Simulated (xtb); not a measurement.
## Run report: CH$_{9}$Ge$_{2}$NS, geometry relaxation (part 1 of 3)

CH$_{9}$Ge$_{2}$NS, SMILES [CH3][GeH2][S][GeH2][NH2], computed with GFN0-xTB (xtb 6.7.1).

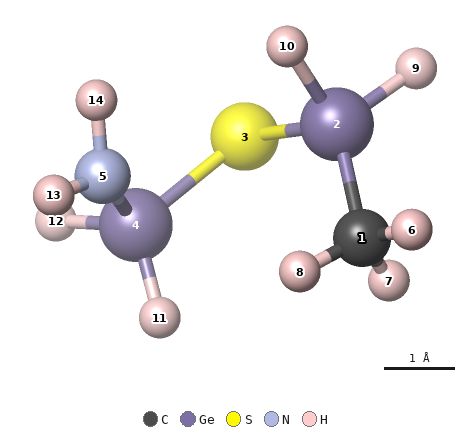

**Figure 1.** The starting structure (ball-and-stick view, seen at a tilt; atoms are numbered from 1 in the order of the input). Sticks mark near contacts. Bond lengths as drawn: C–Ge 1.90 Å, C–H 1.00 to 1.10 Å, Ge–H 1.40 to 1.60 Å, Ge–N 1.71 Å, Ge–S 2.20 to 2.22 Å and H–N 1.03 to 1.11 Å.

## Input (start.xyz)
```
14

C     -0.402490    -1.819180     0.818670
Ge     1.135620    -0.721300     1.003250
S      1.826340     0.241530    -0.874640
Ge    -0.109070     0.989100    -1.611120
N     -0.857200     1.832170    -0.329490
H     -0.588760    -2.337320     1.673140
H     -0.177840    -2.497520     0.116830
H     -1.301540    -1.271360     0.488260
H      2.409060    -1.323100     1.525080
H      0.985440     0.508640     2.011700
H     -1.031040     0.028820    -2.060190
H      0.301790     1.955270    -2.784600
H     -1.754820     2.330260    -0.274190
H     -0.324110     2.471380     0.402170
```

## File xtb.inp
```
$chrg 0
$spin 0
$end
```

Hardware: 1 thread of Intel Xeon @ 2.70GHz, 189 GiB of memory available, shared host.

Command:
```bash
xtb start.xyz -I xtb.inp -o loose --gfn 0 | tee start.out
```

## Log
```
* xtb version 6.7.1
   ID    Z sym.   atoms
    1    6 C      1
    2   32 Ge     2, 4
    3   16 S      3
    4    7 N      5
    5    1 H      6-14

           -------------------------------------------------
          |                Calculation Setup                |
           -------------------------------------------------

          program call               : xtb start.xyz -I xtb.inp -o loose --gfn 0
          coordinate file            : start.xyz
          omp threads                :                     1

           -------------------------------------------------
          |                 G F N 0 - x T B                 |
           -------------------------------------------------

      * Hamiltonian:
        H0-scaling (s, p, d)           2.000000    2.486800    2.270000
        zeta-weighting                 1.000000
      * Dispersion:
        s8                             2.850000
        a1                             0.800000
        a2                             4.600000
        s9                             0.000000
      * Repulsion:
        kExp                           1.500000
        rExp                           1.000000
      * Coulomb:
        alpha                          0.000000
        third order                    atomic
        anisotropic                    false
      * Polar bond correction:
        rad-shift                      0.053700
        strength                      -0.012900
        en-exp                         3.484700
        en-scale                       0.509700

          ...................................................
          :                      SETUP                      :
          :.................................................:
          :  # basis functions                  56          :
          :  # atomic orbitals                  53          :
          :  # shells                           31          :
          :  # electrons                        32          :
          :  electronic temp.          300.0000000     K    :
          :  accuracy                    1.0000000          :
          :  -> integral cutoff          0.2500000E+02      :
          :  -> integral neglect         0.1000000E-07      :
          ...................................................
  Checking positiv definite overlap ...  done.

         #    Occupation            Energy/Eh            Energy/eV
      -------------------------------------------------------------
         1        2.0000           -0.7454236             -20.2840
       ...           ...                  ...                  ...
        10        2.0000           -0.5036577             -13.7052
        11        2.0000           -0.4951766             -13.4744
        12        2.0000           -0.4760174             -12.9531
        13        2.0000           -0.4644828             -12.6392
        14        2.0000           -0.4488484             -12.2138
        15        2.0000           -0.4444825             -12.0950
        16        2.0000           -0.4226264             -11.5002 (HOMO)
        17                         -0.1993427              -5.4244 (LUMO)
        18                         -0.1762991              -4.7973
        19                         -0.1739039              -4.7322
        20                         -0.1611058              -4.3839
        21                         -0.1574378              -4.2841
       ...                                ...                  ...
        53                          1.7892959              48.6892
      -------------------------------------------------------------
                  HL-Gap            0.2232837 Eh            6.0759 eV
             Fermi-level            0.0000000 Eh            0.0000 eV

 EHT (total)                   0 d,  0 h,  0 min,  0.010 sec
 EHT setup                      ...        0 min,  0.000 sec (  1.154%)
 Coordination number            ...        0 min,  0.000 sec (  0.358%)
 EEQ model density              ...        0 min,  0.000 sec (  0.676%)
 D4 Dispersion                  ...        0 min,  0.000 sec (  1.666%)
 Integral evaluation            ...        0 min,  0.003 sec ( 29.599%)
 Cholesky factorization         ...        0 min,  0.000 sec (  1.963%)
 Zeroth order Hamiltonian       ...        0 min,  0.001 sec ( 14.097%)
 Gradient calculation           ...        0 min,  0.005 sec ( 48.520%)

         :::::::::::::::::::::::::::::::::::::::::::::::::::::
         ::                     SUMMARY                     ::
         :::::::::::::::::::::::::::::::::::::::::::::::::::::
         :: total energy             -17.502523264120 Eh    ::
         :: gradient norm              0.199881732263 Eh/a0 ::
         :: HOMO-LUMO gap              6.075859210360 eV    ::
         ::.................................................::
         :: H0 energy                -17.424518472260 Eh    ::
         :: repulsion energy           0.199344539721 Eh    ::
         :: electrostat energy        -0.272790484713 Eh    ::
         :: -> Gsolv                   0.000000000000 Eh    ::
         ::    -> Gsasa                0.000000000000 Eh    ::
         ::    -> Gshift               0.000000000000 Eh    ::
         :: dispersion energy         -0.004558846868 Eh    ::
         :: short-range corr.         -0.000000000000 Eh    ::
         :: add. restraining           0.000000000000 Eh    ::
         :: total charge               0.000000000000 e     ::
         :::::::::::::::::::::::::::::::::::::::::::::::::::::

      -----------------------------------------------------------
     |                   =====================                   |
     |                        A N C O P T                        |
     |                   =====================                   |
     |               Approximate Normal Coordinate               |
     |                Rational Function Optimizer                |
      -----------------------------------------------------------
      -----------------------------------------------------------
     |                   =====================                   |
     |                        A N C O P T                        |
     |                   =====================                   |
     |               Approximate Normal Coordinate               |
     |                Rational Function Optimizer                |
      -----------------------------------------------------------

          ...................................................
          :                      SETUP                      :
          :.................................................:
          :   optimization level             loose          :
          :   max. optcycles                   200          :
          :   ANC micro-cycles                  20          :
          :   degrees of freedom                36          :
          :.................................................:
          :   RF solver                   davidson          :
          :   write xtbopt.log                true          :
          :   linear?                        false          :
          :   energy convergence         0.5000000E-04 Eh   :
          :   grad. convergence          0.4000000E-02 Eh/α :
          :   maxmium RF displ.          1.0000000          :
          :   Hlow (freq-cutoff)         0.1000000E-01      :
          :   Hmax (freq-cutoff)         5.0000000          :
          :   S6 in model hess.         20.0000000          :
          ...................................................

generating ANC from exact Hessian ...
Using Lindh-Hessian (1995)
 Shifting diagonal of input Hessian by    1.0749274396049236E-002
 Lowest  eigenvalues of input Hessian
    0.010000    0.000000    0.000000    0.000000    0.000000    0.000000
    0.000000    0.010922    0.011159    0.012514    0.013076    0.013321
    0.015384    0.016599    0.018679    0.020040    0.020665    0.022672
 Highest eigenvalues
    0.688428    0.987354    1.065093    1.260255    1.350751    1.597375

........................................................................
.............................. CYCLE    1 ..............................
........................................................................
     Diagonalization            ...        0 min,  0.001 sec
 * total energy  :   -17.5025233 Eh     change        0.0000000E+00 Eh
   gradient norm :     0.1998817 Eh/α   predicted     0.0000000E+00 (   0.00%)
   displ. norm   :     0.2993021 α      lambda       -0.4562442E-01
   maximum displ.:     0.1403773 α      in ANC's #28, #31, #29, ...

........................................................................
.............................. CYCLE    2 ..............................
........................................................................
     Diagonalization            ...        0 min,  0.000 sec
 * total energy  :   -17.5316045 Eh     change       -0.2908126E-01 Eh
   gradient norm :     0.0745784 Eh/α   predicted    -0.2485576E-01 ( -14.53%)
   displ. norm   :     0.2029806 α      lambda       -0.8432858E-02
   maximum displ.:     0.0831586 α      in ANC's #9, #1, #36, ...

........................................................................
.............................. CYCLE    3 ..............................
........................................................................
     Diagonalization            ...        0 min,  0.000 sec
 * total energy  :   -17.5364928 Eh     change       -0.4888227E-02 Eh
   gradient norm :     0.0234537 Eh/α   predicted    -0.4390150E-02 ( -10.19%)
   displ. norm   :     0.1557165 α      lambda       -0.1181682E-02
   maximum displ.:     0.0961065 α      in ANC's #1, #9, #10, ...

........................................................................
.............................. CYCLE    4 ..............................
........................................................................
     Diagonalization            ...        0 min,  0.001 sec
 * total energy  :   -17.5372379 Eh     change       -0.7451000E-03 Eh
   gradient norm :     0.0116521 Eh/α   predicted    -0.6051686E-03 ( -18.78%)
   displ. norm   :     0.1528462 α      lambda       -0.4564035E-03
   maximum displ.:     0.0905913 α      in ANC's #4, #1, #7, ...

........................................................................
.............................. CYCLE    5 ..............................
........................................................................
     Diagonalization            ...        0 min,  0.000 sec
 * total energy  :   -17.5375135 Eh     change       -0.2756787E-03 Eh
   gradient norm :     0.0062654 Eh/α   predicted    -0.2335323E-03 ( -15.29%)
   displ. norm   :     0.1721413 α      lambda       -0.2840199E-03
   maximum displ.:     0.1178062 α      in ANC's #1, #4, #3, ...

........................................................................
.............................. CYCLE    6 ..............................
........................................................................
     Diagonalization            ...        0 min,  0.001 sec
 * total energy  :   -17.5377094 Eh     change       -0.1958524E-03 Eh
   gradient norm :     0.0048709 Eh/α   predicted    -0.1462189E-03 ( -25.34%)
   displ. norm   :     0.2503984 α      lambda       -0.2955361E-03
   maximum displ.:     0.1557645 α      in ANC's #4, #1, #3, ...

........................................................................
.............................. CYCLE    7 ..............................
........................................................................
     Diagonalization            ...        0 min,  0.001 sec
 * total energy  :   -17.5378805 Eh     change       -0.1711043E-03 Eh
   gradient norm :     0.0076265 Eh/α   predicted    -0.1570345E-03 (  -8.22%)
   displ. norm   :     0.1716056 α      lambda       -0.1770768E-03
   maximum displ.:     0.1118168 α      in ANC's #1, #4, #3, ...

........................................................................
.............................. CYCLE    8 ..............................
........................................................................
     Diagonalization            ...        0 min,  0.000 sec
 * total energy  :   -17.5379736 Eh     change       -0.9309044E-04 Eh
   gradient norm :     0.0075163 Eh/α   predicted    -0.9114440E-04 (  -2.09%)
   displ. norm   :     0.0744020 α      lambda       -0.1087799E-03
   maximum displ.:     0.0434005 α      in ANC's #4, #1, #13, ...

........................................................................
.............................. CYCLE    9 ..............................
........................................................................
     Diagonalization            ...        0 min,  0.001 sec
 * total energy  :   -17.5380476 Eh     change       -0.7400622E-04 Eh
   gradient norm :     0.0040162 Eh/α   predicted    -0.5469050E-04 ( -26.10%)
   displ. norm   :     0.1215777 α      lambda       -0.8399024E-04
   maximum displ.:     0.0712274 α      in ANC's #4, #1, #3, ...

........................................................................
.............................. CYCLE   10 ..............................
........................................................................
     Diagonalization            ...        0 min,  0.001 sec
 * total energy  :   -17.5380984 Eh     change       -0.5085871E-04 Eh
   gradient norm :     0.0023118 Eh/α   predicted    -0.4261622E-04 ( -16.21%)
   displ. norm   :     0.0600143 α      lambda       -0.2818633E-04
   maximum displ.:     0.0410648 α      in ANC's #1, #4, #3, ...

........................................................................
.............................. CYCLE   11 ..............................
........................................................................
     Diagonalization            ...        0 min,  0.001 sec
 * total energy  :   -17.5381153 Eh     change       -0.1681622E-04 Eh
   gradient norm :     0.0015945 Eh/α   predicted    -0.1414374E-04 ( -15.89%)
   displ. norm   :     0.1382463 α      lambda       -0.1672853E-04
   maximum displ.:     0.0817222 α      in ANC's #1, #4, #3, ...

   *** GEOMETRY OPTIMIZATION CONVERGED AFTER 11 ITERATIONS ***

------------------------------------------------------------------------
 total energy gain   :        -0.0355920 Eh      -22.3343 kcal/mol
 total RMSD          :         0.3352419 a0        0.1774 Å
 total power (kW/mol):        -8.4951613 (step)-1117.3079 (real)
------------------------------------------------------------------------

 ANCopt (total)                0 d,  0 h,  0 min,  0.084 sec
 optimizer setup                ...        0 min,  0.000 sec (  0.086%)
 model hessian                  ...        0 min,  0.002 sec (  2.256%)
 ANC generation                 ...        0 min,  0.000 sec (  0.586%)
 coordinate transformation      ...        0 min,  0.000 sec (  0.218%)
 single point calculation       ...        0 min,  0.077 sec ( 92.423%)
 optimization log               ...        0 min,  0.001 sec (  1.606%)
 hessian update                 ...        0 min,  0.000 sec (  0.189%)
 rational function              ...        0 min,  0.001 sec (  1.699%)

================
 final structure:
================
```

Cost: the xtb run behind this (14 atoms in its input) needed 0.16 s on one thread of Intel Xeon at 2.7 GHz. The machine was shared with other jobs.
